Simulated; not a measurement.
System: the U⁷⁵⁺ ion, configuration [Ne] 3s2 3p5 (high spin). The calculation used the in-house radial solver at this level: scalar-relativistic Kohn-Sham, PBE, spin-polarised, spherical densities, point nucleus.

Wanted: the radial spin density.

The curve integrates to 1 unpaired electron, held by 3p (+1). Its largest value, 8.79 electrons/bohr, lies near r = 0.13 bohr. Regions of the opposite sign are negligible.

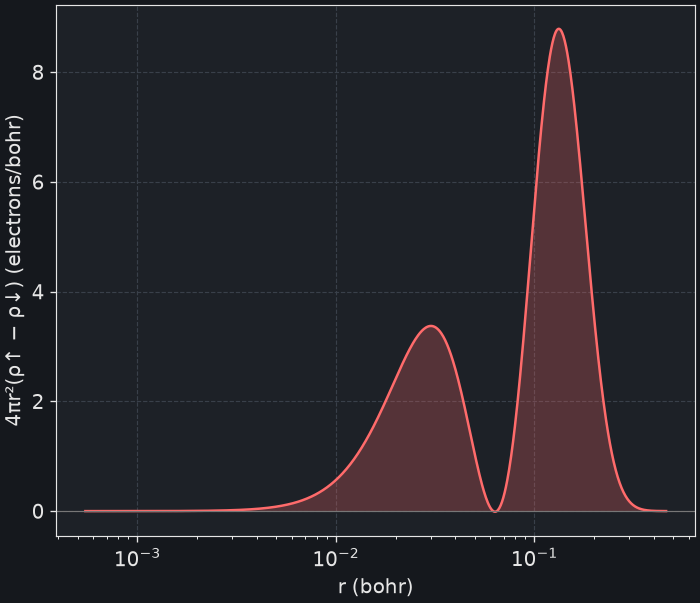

The run behind this needed 0.11 s on one thread (processor not recorded).
